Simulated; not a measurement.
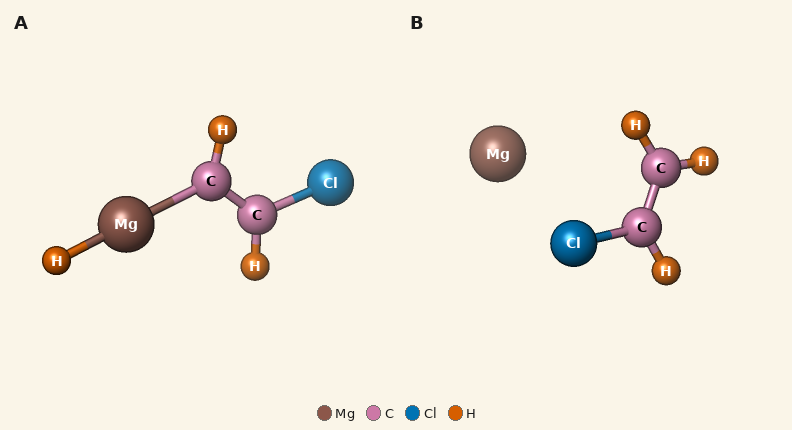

2 stationary structures of one formula. Geometries: PBE0-D4/def2-TZVP. Electronic energies: RHF-CCSD(T) (frozen core)/def2-TZVPP, without zero-point energy. No frequency run is at hand to confirm each as a minimum. Each is one conformer, not always the lowest.

Rank them by energy, lowest first.

Answer. B is lowest (C1); A lies 0.364 eV above it.

Give E(B) − E(A) in eV at these levels too: ωB97M-V/def2-TZVPP; r2SCAN-D4/def2-TZVPP; RHF-CCSD(T) (frozen core)/def2-TZVPP; PBE-D4/def2-TZVPP; B3LYP-D4/def2-TZVPP; PBE0-D4/def2-TZVPP; PBE0-D4/def2-TZVP.

| level | E(B) − E(A) (eV) |
| --- | --- |
| ωB97M-V/def2-TZVPP | −0.411 |
| r2SCAN-D4/def2-TZVPP | −0.146 |
| RHF-CCSD(T) (frozen core)/def2-TZVPP | −0.364 |
| PBE-D4/def2-TZVPP | −0.392 |
| B3LYP-D4/def2-TZVPP | −0.432 |
| PBE0-D4/def2-TZVPP | −0.403 |
| PBE0-D4/def2-TZVP | −0.400 |

Cost: 14 timed runs behind this (inputs of 7 atoms) took 2 to 65 s of wall time each (median 4.6 s), on 2 threads of Arm Neoverse V1. The hosts were shared with other jobs. The program was a development build.
